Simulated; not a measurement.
# Ru3C: a trial structure relaxed

Aim: relax a trial structure of Ru3C and see where it ends.

Program: an electronic-structure code. Level of theory: DFT PBE, scalar-relativistic, plane waves, PAW. These are calculated values, not measurements.

2 further runs of the same task are left out: 1 that didn't finish, 1 set aside as unsound or not needed.

### 1 Starting point

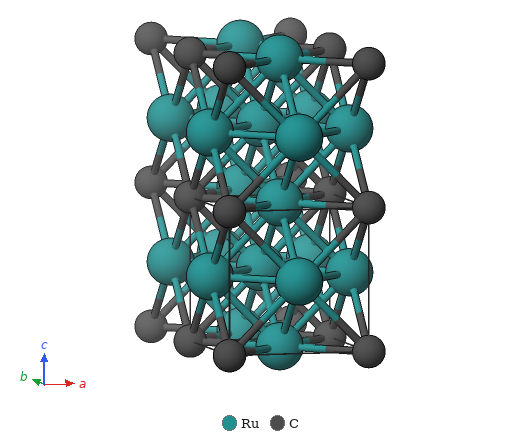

The starting structure, seen slightly off an axis (ruthenium teal, carbon dark grey). 1×2×2 cells are drawn. Atoms on the faces are drawn again on the opposite ones.

Structure file:

```cif
data_structure
_symmetry_space_group_name_H-M 'Pm-3m'
_symmetry_Int_Tables_number 221
_cell_length_a 3.6033
_cell_length_b 3.6033
_cell_length_c 3.6033
_cell_angle_alpha 90.000
_cell_angle_beta 90.000
_cell_angle_gamma 90.000
_cell_volume 46.79
loop_
_atom_site_label
_atom_site_type_symbol
_atom_site_symmetry_multiplicity
_atom_site_Wyckoff_symbol
_atom_site_fract_x
_atom_site_fract_y
_atom_site_fract_z
_atom_site_occupancy
Ru1 Ru 3 c 0.00000 0.50000 0.50000 1
C1 C 1 a 0.00000 0.00000 0.00000 1
```

Recipe of the guess: species swapped into a database cell of SmPt3 (Pm-3m, No. 221), with C on the Sm sites and Ru on the Pt sites. Its size is a rough estimate.

### 2 The guess as it stands, on a coarse mesh

input.yaml

```yaml
crystal:
  lattice:
    - [3.60334989, 0.0, 0.0]
    - [0.0, 3.60334989, 0.0]
    - [0.0, 0.0, 3.60334989]
  atoms:
    - { symbol: Ru, position: [0.0, 0.5, 0.5] }
    - { symbol: Ru, position: [0.5, 0.0, 0.5] }
    - { symbol: Ru, position: [0.5, 0.5, 0.0] }
    - { symbol: C, position: [0.0, 0.0, 0.0] }
basis:
  ecutwfc: 420
kpoints:
  mp_grid: { grid: [6, 6, 6] }
hamiltonian:
  xc: pbe
scf:
  occupations: { method: gaussian, width: 0.1 }
  lower_state_search: "off"
output:
  forces: true
  stress: true
  eigenvalues: true
```

Command:

```
> dft run input.yaml --threads 1 --pin off --max-ram 2048MiB --backend cpu --events-out ev --progress --plain --runs-dir out
```

Output (excerpt; [...] marks lines left out):

```text
Warning: RAYON_NUM_THREADS=1 ignored (pool sized by the plan → 1); use --threads N
[...]
Pseudopotentials: kind: paw
Pseudopotential: Ru, paw, valence charge 16, recommended cutoff 420 eV (normal), Ru.paw
Pseudopotential: C, paw, valence charge 4, recommended cutoff 420 eV (normal), C.paw
Functional definition: PBE
[...]
Crystal: 4 atoms, lattice volume = 46.786 Å³
Basis set: ecut = 420 eV, 925 PW (Γ), exchange–correlation on 50×50×50 points (8 copies of the dense FFT grid, shifted against one another)
Bands: 32, of which v1, the nominal top of the filled ones, is band 26 counted from 1 (25 counted from 0)
Symmetry: 48 space group operations
Space group: Pm-3m (ITA 221), of the structure as read, at distance tolerance 3.6e-5 Å
k-points: 20 of 216
[...]
SCF iter   1: F=—  HF=-17881.007437 eV  |F-HF|=—  |Δ(HF+E_count)|=         —  Δρ=1.42e-2  dr2=8.82e-2  ethr=1.77e-3  ⟨swp⟩=5.2  Hψ=2387  notcnv=0
[...]
SCF iter   6: F=-17880.992811 eV  HF=-17880.992811 eV  |F-HF|=9.89e-9  |Δ(HF+E_count)|=   1.08e-7  Δρ=8.13e-6  dr2=2.52e-8  ethr=1.92e-10  ⟨swp⟩=6.8  Hψ=2686  notcnv=0
[...]
SCF converged after 6 iterations
Free energy (F): -17880.992811 eV
[...]
E sigma→0 (E₀):  -17880.973072 eV
Entropy (-TS):   -0.039478 eV (-9.870 meV/atom)
Fermi energy:    22.467475 eV
[...]
--- Forces (eV/Å), atoms counted from 1 ---
  atom   1  Ru     0.00000000     0.00000000     0.00000000
  atom   2  Ru     0.00000000    -0.00000000    -0.00000000
  atom   3  Ru     0.00000000    -0.00000000    -0.00000000
  atom   4  C     -0.00000000     0.00000000     0.00000000
[...]
--- Stress (GPa, compression-positive) ---
       20.256326       0.000000       0.000000
        0.000000      20.256326       0.000000
        0.000000       0.000000      20.256326
  P = ⅓ Tr σ = 20.2563 GPa (202.563 kbar)
--- Band table (eV; the first three rows and the last of 20) ---
[...]
```

Wall time 1.6 s (1 thread of Arm Neoverse V2, shared host); peak memory 0.29 GiB.

From the probe: pressure 20.3 GPa, largest force 0.00 eV/Å, gap on this mesh none (metal). A cheap, loose relaxation comes first.

### 3 Coarse relaxation

input.yaml, as its differences from that of step 2:

```diff
@@ -23 +23,6 @@
   eigenvalues: true
+relax:
+  adjacent_minimum: "off"
+  f_tol: 0.04
+  max_steps: 70
+  cell: { stress_tol: 0.4 }
```

Command:

```
> dft run input.yaml --threads 1 --pin off --max-ram 2048MiB --backend cpu --events-out ev --progress --plain --runs-dir out
```

Output:

```text
Warning: RAYON_NUM_THREADS=1 ignored (pool sized by the plan → 1); use --threads N
Engine: dft, aarch64-unknown-linux-gnu
[... 4 set-up lines as earlier in the session ...]
  parameter kappa = 0.804
  parameter beta = 0.06672455060314922
  exchange = pbe_x(kappa = kappa, mu = beta*pi^2/3)
  correlation = pbe_c(beta = beta)
Crystal: 4 atoms, lattice volume = 46.786 Å³
Basis set: ecut = 420 eV, 925 PW (Γ), exchange–correlation on 50×50×50 points (8 copies of the dense FFT grid, shifted against one another)
Bands: 32, of which v1, the nominal top of the filled ones, is band 26 counted from 1 (25 counted from 0)
[... 2 set-up lines as earlier in the session ...]
k-points: 20 of 216
Non-local potential: Ru, projectors of the file, l = 0: 3, l = 1: 2, l = 2: 2, l = 3: 1
Non-local potential: C, projectors of the file, l = 0: 2, l = 1: 2, l = 2: 1
PAW form: soft (Blöchl's): semilocal exchange-correlation on the pseudo side does not see the compensation charge
PAW one-centre angular grid: Ru, 590 points (default); XC on 64 Gauss nodes
PAW one-centre angular grid: C, 110 points (default); XC on 64 Gauss nodes
Initial density: superposition of atomic densities (neutral atoms: chi_scale 0, normalization atom), corrected by the library's trained network
Initial wavefunctions: pseudopotential atomic-orbital guess
Functional: x = pbe(κ = 0.804, μ = 0.2195149727645171), c = pbe(β = 0.06672455060314922)
SCF iter   1: F=—  HF=-17881.007437 eV  |F-HF|=—  |Δ(HF+E_count)|=         —  Δρ=1.42e-2  dr2=8.82e-2  ethr=1.77e-3  ⟨swp⟩=5.2  Hψ=2387  notcnv=0
preconditioner: auto → Kerker (q_TF=auto, 2.777 Å⁻¹)  [metal: Δε(μ)=0.035 eV  Ē_g=5.703 eV  σ=0.100 eV  W_gap=0.19  n_scr=18 (ndim 8)  ℏωp=28.7 eV  f_vac=0.000  D(μ)=7.48/eV (n_scr^D=122)]
SCF iter   2: F=—  HF=-17880.996440 eV  |F-HF|=—  |Δ(HF+E_count)|=   1.10e-2  Δρ=7.02e-3  dr2=2.28e-2  ethr=1.70e-4  ⟨swp⟩=1.0  Hψ=800  notcnv=0
SCF iter   3: F=—  HF=-17880.992898 eV  |F-HF|=—  |Δ(HF+E_count)|=   3.54e-3  Δρ=8.83e-4  dr2=2.60e-4  ethr=4.39e-5  ⟨swp⟩=2.0  Hψ=851  notcnv=0
SCF iter   4: F=—  HF=-17880.992847 eV  |F-HF|=—  |Δ(HF+E_count)|=   5.09e-5  Δρ=1.90e-4  dr2=1.35e-5  ethr=4.99e-7  ⟨swp⟩=2.0  Hψ=1036  notcnv=0
SCF iter   5: F=—  HF=-17880.992811 eV  |F-HF|=—  |Δ(HF+E_count)|=   3.59e-5  Δρ=5.20e-5  dr2=9.04e-7  ethr=2.59e-8  ⟨swp⟩=2.5  Hψ=1097  notcnv=0
SCF iter   6: F=-17880.992811 eV  HF=-17880.992811 eV  |F-HF|=9.89e-9  |Δ(HF+E_count)|=   1.08e-7  Δρ=8.13e-6  dr2=2.52e-8  ethr=1.92e-10  ⟨swp⟩=6.8  Hψ=2686  notcnv=0
SCF 1 converged in 6 iterations: F = -17880.992811 eV  dr2 = 2.52e-8
relax step   1: F+E_penalty+E_count = -17880.99281138 eV  Δ(F+E_penalty+E_count) = +0.000e0 eV  max|allowed force component| = 5.029e-29 eV/Å  Δτ_max = 0.0000 Å  P = +20.256 GPa  Ω = 46.786 Å³  (6 SCF iters, dr2 threshold 1.00e-7 eV, accepted)
Crystal: 4 atoms, lattice volume = 51.579 Å³
Basis set: ecut = 420 eV, 1021 PW (Γ), exchange–correlation on 50×50×50 points (8 copies of the dense FFT grid, shifted against one another)
Initial density: handed on by an earlier stage of this run
Initial wavefunctions: those handed on with the density
iter 1 solved again at ethr=1.13e-4 eV; its pass at ethr=3.10e-3 eV (dr2=5.89e-2 eV) is discarded
SCF iter   1: F=—  HF=-17881.156925 eV  |F-HF|=—  |Δ(HF+E_count)|=         —  Δρ=9.09e-3  dr2=5.89e-2  ethr=1.13e-4  ⟨swp⟩=2.0  Hψ=2868  notcnv=0
preconditioner: auto → Resta (q_TF=auto, 2.732 Å⁻¹)  ε∞=30.1  [insulator: Δε(μ)=0.097 eV  Ē_g=5.075 eV  σ=0.100 eV  W_gap=0.51  n_scr=18 (ndim 8)  ℏωp=27.4 eV  f_vac=0.000  D(μ)=6.87/eV (n_scr^D=92)  ε∞_Penn≈30.1]
SCF iter   2: F=—  HF=-17881.149589 eV  |F-HF|=—  |Δ(HF+E_count)|=   7.34e-3  Δρ=4.56e-3  dr2=1.55e-2  ethr=1.13e-4  ⟨swp⟩=1.1  Hψ=644  notcnv=0
preconditioner: auto → Kerker (q_TF=auto, 2.732 Å⁻¹)  [metal: Δε(μ)=0.094 eV  Ē_g=5.073 eV  σ=0.100 eV  W_gap=0.50  n_scr=18 (ndim 8)  ℏωp=27.4 eV  f_vac=0.000  D(μ)=6.85/eV (n_scr^D=92)]
SCF iter   3: F=—  HF=-17881.147090 eV  |F-HF|=—  |Δ(HF+E_count)|=   2.50e-3  Δρ=6.71e-4  dr2=1.44e-4  ethr=2.98e-5  ⟨swp⟩=2.0  Hψ=817  notcnv=0
SCF iter   4: F=—  HF=-17881.147095 eV  |F-HF|=—  |Δ(HF+E_count)|=   5.54e-6  Δρ=1.56e-4  dr2=9.61e-6  ethr=2.77e-7  ⟨swp⟩=2.4  Hψ=982  notcnv=0
iter 5 did not close the SCF: its close was put off for the readings that it lacked (scf_convergence_deferred on its scf_iter line)
SCF iter   5: F=-17881.147094 eV  HF=-17881.147094 eV  |F-HF|=8.31e-8  |Δ(HF+E_count)|=   1.10e-6  Δρ=2.91e-5  dr2=3.87e-7  ethr=1.85e-8  ⟨swp⟩=2.0  Hψ=796  notcnv=0
SCF iter   6: F=-17881.147094 eV  HF=-17881.147094 eV  |F-HF|=5.78e-9  |Δ(HF+E_count)|=   6.15e-9  Δρ=8.62e-6  dr2=3.11e-8  ethr=7.44e-10  ⟨swp⟩=2.0  Hψ=2346  notcnv=0
SCF 2 converged in 6 iterations: F = -17881.147094 eV  dr2 = 3.11e-8
relax step   2: F+E_penalty+E_count = -17881.14709392 eV  Δ(F+E_penalty+E_count) = -1.543e-1 eV  max|allowed force component| = 2.176e-29 eV/Å  Δτ_max = 0.0000 Å  P = -7.214 GPa  Ω = 51.579 Å³  energy of the carried Pulay correction = -4.856e-3 eV  (6 SCF iters, dr2 threshold 4.00e-7 eV, accepted)
Crystal: 4 atoms, lattice volume = 50.228 Å³
iter 1 solved again at ethr=9.27e-6 eV; its pass at ethr=3.10e-3 eV (dr2=4.82e-3 eV) is discarded
SCF iter   1: F=—  HF=-17881.183878 eV  |F-HF|=—  |Δ(HF+E_count)|=         —  Δρ=2.41e-3  dr2=4.08e-3  ethr=9.27e-6  ⟨swp⟩=2.0  Hψ=2809  notcnv=0
preconditioner: auto → Kerker (q_TF=auto, 2.744 Å⁻¹)  [metal: Δε(μ)=0.078 eV  Ē_g=5.236 eV  σ=0.100 eV  W_gap=0.42  n_scr=18 (ndim 8)  ℏωp=27.7 eV  f_vac=0.000  D(μ)=7.01/eV (n_scr^D=92)]
SCF iter   2: F=—  HF=-17881.183372 eV  |F-HF|=—  |Δ(HF+E_count)|=   5.06e-4  Δρ=1.25e-3  dr2=1.13e-3  ethr=7.84e-6  ⟨swp⟩=1.0  Hψ=640  notcnv=0
SCF iter   3: F=—  HF=-17881.183188 eV  |F-HF|=—  |Δ(HF+E_count)|=   1.83e-4  Δρ=1.81e-4  dr2=9.48e-6  ethr=2.17e-6  ⟨swp⟩=2.0  Hψ=818  notcnv=0
SCF iter   4: F=—  HF=-17881.183176 eV  |F-HF|=—  |Δ(HF+E_count)|=   1.19e-5  Δρ=3.58e-5  dr2=5.11e-7  ethr=1.82e-8  ⟨swp⟩=2.4  Hψ=1024  notcnv=0
iter 5 did not close the SCF: its close was put off for the readings that it lacked (scf_convergence_deferred on its scf_iter line)
SCF iter   5: F=-17881.183176 eV  HF=-17881.183176 eV  |F-HF|=4.21e-9  |Δ(HF+E_count)|=   5.67e-8  Δρ=7.61e-6  dr2=2.22e-8  ethr=9.82e-10  ⟨swp⟩=2.2  Hψ=868  notcnv=0
SCF iter   6: F=-17881.183176 eV  HF=-17881.183176 eV  |F-HF|=1.75e-10  |Δ(HF+E_count)|=  2.91e-11  Δρ=2.09e-6  dr2=1.58e-9  ethr=4.27e-11  ⟨swp⟩=1.1  Hψ=1897  notcnv=0
SCF 3 converged in 6 iterations: F = -17881.183176 eV  dr2 = 1.58e-9
relax step   3: F+E_penalty+E_count = -17881.18317644 eV  Δ(F+E_penalty+E_count) = -3.608e-2 eV  max|allowed force component| = 1.181e-28 eV/Å  Δτ_max = 0.0000 Å  P = -0.873 GPa  Ω = 50.228 Å³  energy of the carried Pulay correction = -3.535e-3 eV  (6 SCF iters, dr2 threshold 4.00e-7 eV, accepted)
Crystal: 4 atoms, lattice volume = 50.059 Å³
Basis set: ecut = 420 eV, 949 PW (Γ), exchange–correlation on 50×50×50 points (8 copies of the dense FFT grid, shifted against one another)
iter 1 solved again at ethr=1.30e-7 eV; its pass at ethr=3.10e-3 eV (dr2=6.78e-5 eV) is discarded
SCF iter   1: F=—  HF=-17881.183836 eV  |F-HF|=—  |Δ(HF+E_count)|=         —  Δρ=3.07e-4  dr2=6.52e-5  ethr=1.30e-7  ⟨swp⟩=2.0  Hψ=2688  notcnv=0
preconditioner: auto → Kerker (q_TF=auto, 2.746 Å⁻¹)  [metal: Δε(μ)=0.074 eV  Ē_g=5.258 eV  σ=0.100 eV  W_gap=0.40  n_scr=18 (ndim 8)  ℏωp=27.8 eV  f_vac=0.000  D(μ)=7.04/eV (n_scr^D=92)]
SCF iter   2: F=—  HF=-17881.183815 eV  |F-HF|=—  |Δ(HF+E_count)|=   2.09e-5  Δρ=1.58e-4  dr2=1.77e-5  ethr=1.25e-7  ⟨swp⟩=1.1  Hψ=643  notcnv=0
iter 3 did not close the SCF: its close was put off for the readings that it lacked (scf_convergence_deferred on its scf_iter line)
SCF iter   3: F=-17881.183812 eV  HF=-17881.183812 eV  |F-HF|=4.77e-8  |Δ(HF+E_count)|=   3.00e-6  Δρ=2.27e-5  dr2=1.80e-7  ethr=3.40e-8  ⟨swp⟩=2.0  Hψ=778  notcnv=0
iter 4 did not close the SCF: its close was put off for the readings that it lacked (scf_convergence_deferred on its scf_iter line)
SCF iter   4: F=-17881.183812 eV  HF=-17881.183812 eV  |F-HF|=1.95e-9  |Δ(HF+E_count)|=   2.28e-8  Δρ=4.34e-6  dr2=7.54e-9  ethr=3.45e-10  ⟨swp⟩=2.1  Hψ=857  notcnv=0
iter 5 did not close the SCF: its close was put off for the readings that it lacked (scf_convergence_deferred on its scf_iter line)
SCF iter   5: F=-17881.183812 eV  HF=-17881.183812 eV  |F-HF|=2.55e-11  |Δ(HF+E_count)|=  3.57e-10  Δρ=7.72e-7  dr2=2.30e-10  ethr=1.45e-11  ⟨swp⟩=2.2  Hψ=929  notcnv=0
SCF iter   6: F=-17881.183812 eV  HF=-17881.183812 eV  |F-HF|=7.28e-12  |Δ(HF+E_count)|=    0.00e0  Δρ=1.51e-7  dr2=1.41e-11  ethr=1.00e-12  ⟨swp⟩=1.4  Hψ=1468  notcnv=0
SCF 4 converged in 6 iterations: F = -17881.183812 eV  dr2 = 1.41e-11
relax step   4: F+E_penalty+E_count = -17881.18381220 eV  Δ(F+E_penalty+E_count) = -6.358e-4 eV  max|allowed force component| = 2.275e-29 eV/Å  Δτ_max = 0.0000 Å  P = -0.012 GPa  Ω = 50.059 Å³  energy of the carried Pulay correction = -3.368e-3 eV  (6 SCF iters, dr2 threshold 4.00e-7 eV, accepted)
Initial wavefunctions: pseudopotential atomic-orbital guess (no wavefunctions were taken with the density)
iter 1 solved again at ethr=4.01e-8 eV; its pass at ethr=3.10e-3 eV (dr2=2.08e-5 eV) is discarded
SCF iter   1: F=—  HF=-17881.187262 eV  |F-HF|=—  |Δ(HF+E_count)|=         —  Δρ=3.11e-4  dr2=6.89e-6  ethr=4.01e-8  ⟨swp⟩=3.2  Hψ=4058  notcnv=0
preconditioner: auto → Kerker (q_TF=auto, 2.746 Å⁻¹)  [metal: Δε(μ)=0.074 eV  Ē_g=5.258 eV  σ=0.100 eV  W_gap=0.40  n_scr=18 (ndim 8)  ℏωp=27.8 eV  f_vac=0.000  D(μ)=7.05/eV (n_scr^D=92)]
SCF iter   2: F=—  HF=-17881.187291 eV  |F-HF|=—  |Δ(HF+E_count)|=   2.88e-5  Δρ=1.62e-4  dr2=1.56e-6  ethr=1.33e-8  ⟨swp⟩=1.9  Hψ=700  notcnv=0
SCF iter   3: F=—  HF=-17881.187300 eV  |F-HF|=—  |Δ(HF+E_count)|=   9.02e-6  Δρ=1.16e-5  dr2=1.88e-8  ethr=3.01e-9  ⟨swp⟩=2.0  Hψ=919  notcnv=0
iter 4 did not close the SCF: its close was put off for the readings that it lacked (scf_convergence_deferred on its scf_iter line)
SCF iter   4: F=-17881.187300 eV  HF=-17881.187300 eV  |F-HF|=1.16e-10  |Δ(HF+E_count)|=   2.65e-8  Δρ=1.58e-6  dr2=4.58e-10  ethr=3.62e-11  ⟨swp⟩=2.0  Hψ=888  notcnv=0
iter 5 did not close the SCF: its close was put off for the readings that it lacked (scf_convergence_deferred on its scf_iter line)
SCF iter   5: F=-17881.187300 eV  HF=-17881.187300 eV  |F-HF|=7.28e-12  |Δ(HF+E_count)|=  2.91e-11  Δρ=3.78e-7  dr2=2.37e-11  ethr=1.00e-12  ⟨swp⟩=2.2  Hψ=958  notcnv=0
SCF iter   6: F=-17881.187300 eV  HF=-17881.187300 eV  |F-HF|=7.28e-12  |Δ(HF+E_count)|=    0.00e0  Δρ=8.18e-8  dr2=2.13e-12  ethr=1.00e-12  ⟨swp⟩=1.4  Hψ=1385  notcnv=0
SCF 5 converged in 6 iterations: F = -17881.187300 eV  dr2 = 2.13e-12
relax step   5: F+E_penalty+E_count = -17881.18730021 eV  Δ(F+E_penalty+E_count) = -3.488e-3 eV  max|allowed force component| = 2.022e-29 eV/Å  Δτ_max = 0.0000 Å  P = +0.016 GPa  Ω = 50.059 Å³  stress off target by 1.61e-2 GPa  SCF on the basis re-selected at this cell (its energy is not comparable with the rows above)  (6 SCF iters)
basis re-selected at this cell: Δ(F+E_penalty+E_count) = -3.488e-3 eV, ΔP = +0.028 GPa vs the last step (what re-selecting the basis moved, of the pressure what is left beyond the Pulay correction that the steps carried, after the strain that the cell walked since its last selection, with what the two solves' SCF thresholds leave and, on support functions, any second-order correction that the steps lacked; it is no measure of the basis error at this ecutwfc). This SCF's stress stands 1.61e-2 GPa from its target on what of the cell is left free (relax.cell.stress_tol is 4.00e-1 GPa) and its largest allowed force component is 2.02e-29 eV/Å (relax.f_tol is 4.00e-2 eV/Å): within both
SCF converged after 6 iterations
Free energy (F): -17881.187300 eV
Harris-Foulkes:  -17881.187300 eV  (|F-HF|=7.28e-12)
Internal energy: -17881.152061 eV  (E = F + TS)
E sigma→0 (E₀):  -17881.169681 eV
Entropy (-TS):   -0.035239 eV (-8.810 meV/atom)
Fermi energy:    20.626690 eV
--- Per-component energies (eV) ---
  E_band       = -238.539915
  E_kinetic    = 1625.510155
  E_local      = -4400.615602  (includes V_loc(G=0)·N_el)
  E_nonlocal   = 1063.995402
  E_hartree    = 1459.539015
  E_xc         = -616.290354
  E_vxc        = -772.698278  (∫ρ·V_xc dr)
  E_paw        = -10482.754559  (= ΣΔE_a)
  E_vpaw       = -673.809103  (= ΣTr[D̂ρ^β])
  E_aug_tail   = -0.000568  (compensation charges beyond the density's cutoff)
  E_ewald      = -6530.535550
  E_smearing   = -0.035239  (= −TS)
  E_closure    = -0.000000  (closes the sum)
  Σ components = -17881.187300   (vs F -17881.187300, Δ=0.00e0)
--- Forces (eV/Å), atoms counted from 1 ---
  atom   1  Ru     0.00000000     0.00000000    -0.00000000
  atom   2  Ru     0.00000000     0.00000000    -0.00000000
  atom   3  Ru     0.00000000    -0.00000000    -0.00000000
  atom   4  C     -0.00000000    -0.00000000     0.00000000
  max |Σ_I F_I| component: 1.68e-29 eV/Å
--- Stress (GPa, compression-positive) ---
        0.016064       0.000000      -0.000000
        0.000000       0.016064       0.000000
       -0.000000       0.000000       0.016064
  P = ⅓ Tr σ = 0.0161 GPa (0.161 kbar)
--- Band table (eV; the first three rows and the last of 20) ---
  k-point 0: bands = ["-52.3639", "-52.1107", "-52.1107", "-22.7534", "-22.7534", "-22.7534", "-22.1009", "-22.1009", "-22.1009", "-21.8280", "-21.8280", "-21.8280", "8.5877", "13.1768", "15.2923", "15.2923", "15.2923", "15.7417", "15.7417", "18.8259", "18.8259", "18.8259", "19.8359", "19.8359", "19.8359", "21.2012", "21.4340", "21.4340", "22.7553", "23.3008", "23.3008", "23.3008"]
  k-point 1: bands = ["-52.3491", "-52.1257", "-52.1105", "-22.7199", "-22.7199", "-22.6982", "-22.1132", "-22.1132", "-22.1055", "-21.8966", "-21.8522", "-21.8522", "8.8245", "13.5011", "15.3970", "15.4276", "15.4491", "15.4491", "16.0858", "18.2000", "18.2000", "18.2894", "19.6290", "20.7371", "20.7371", "20.9905", "21.4427", "22.2002", "22.3589", "22.5139", "22.5139", "23.3020"]
  k-point 2: bands = ["-52.3106", "-52.1644", "-52.1102", "-22.6406", "-22.6406", "-22.5433", "-22.1530", "-22.1530", "-22.1147", "-22.0782", "-21.8976", "-21.8976", "9.3973", "14.1810", "14.5814", "15.6364", "15.7294", "15.7294", "16.9784", "17.9127", "17.9127", "18.3211", "19.1930", "19.9497", "20.5219", "20.5219", "21.1488", "21.6534", "22.4801", "22.4801", "22.9374", "23.3042"]
  k-point 19: bands = ["-52.1936", "-52.1936", "-52.1936", "-23.1451", "-22.5980", "-22.5980", "-22.5980", "-21.9299", "-21.9299", "-21.7875", "-21.7875", "-21.7875", "9.4816", "15.1729", "15.1729", "15.1729", "17.4499", "17.4499", "17.4499", "17.8003", "17.8003", "17.8003", "19.6160", "19.6160", "19.6160", "19.8388", "20.6852", "20.6852", "21.8439", "22.7489", "22.7489", "22.7489"]
--- Relaxed structure (4 steps of the walk, 4 accepted, 1 SCFs on fresh bases) ---
  F+E_penalty+E_count = -17881.18730021 eV   max|allowed force component| = 2.022e-29 eV/Å   (the final SCF, on the basis selected at the relaxed cell)
  cell:  # Å, volume = 50.0590 Å³
    - [3.685480573359656, -8.82717891177483e-34, 5.296307347064899e-34]
    - [-1.3962992096807458e-33, 3.685480573359656, 0.0]
    - [5.296307347064899e-34, 0.0, 3.685480573359656]
  atoms:
    - { symbol: Ru, position: [1.5867469707194148e-35, 0.5, 0.5] }
    - { symbol: Ru, position: [0.5, -7.51616986130057e-36, 0.5] }
    - { symbol: Ru, position: [0.5, 0.5, -1.3431673918807986e-35] }
    - { symbol: C, position: [-1.2666138099604602e-34, 1.9486366307079163e-36, 1.3292485588043138e-35] }
```

It took 9.2 s on 1 thread of Arm Neoverse V2, shared host; peak memory 0.31 GiB.

Step by step:

```
step  energy from step 1 (eV/cell)  largest force component (eV/Å)  pressure (GPa)  volume (Å³)
   1                        0.0000                          0.0000           20.26        46.79
   2                       -0.1543                          0.0000           -7.21        51.58
   3                       -0.1904                          0.0000           -0.87        50.23
   4                       -0.1910                          0.0000           -0.01        50.06
   5                       -0.1945                          0.0000            0.02        50.06
```

Step 1 is the start. Step 5 repeats the geometry before it on a plane-wave basis chosen anew for that cell, so its energy need not be comparable with the rows above.

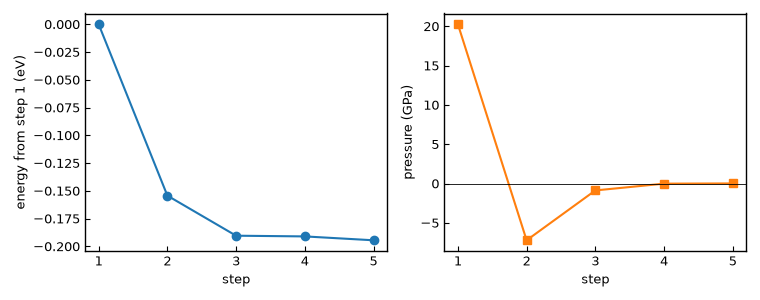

Energy and pressure along the relaxation.

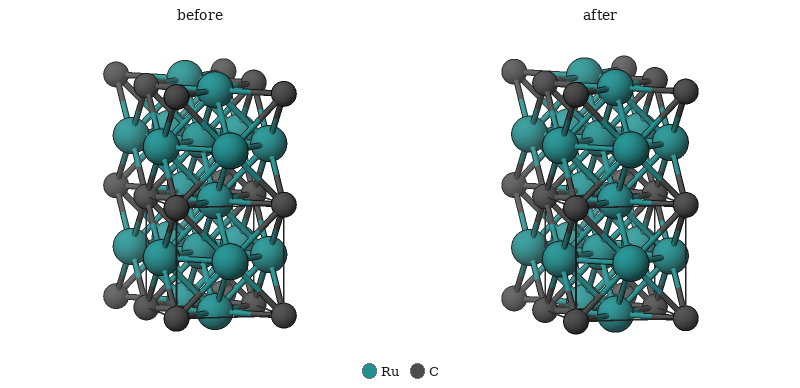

Before and after, at one scale.

|  | before | after | change |
| --- | --- | --- | --- |
| a (Å) | 3.603 | 3.685 | +2.3 % |
| b (Å) | 3.603 | 3.685 | +2.3 % |
| c (Å) | 3.603 | 3.685 | +2.3 % |
| volume (Å³/atom) | 11.70 | 12.51 | +7.0 % |
| shortest distance (Å) | 2.548 | 2.606 | +2.3 % |
| space group (0.01 Å) | Pm-3m | Pm-3m | same |

The run keeps the 48 symmetry operations of the start, so it could not have lowered the symmetry.

(Part 1 of 2 ends here.)
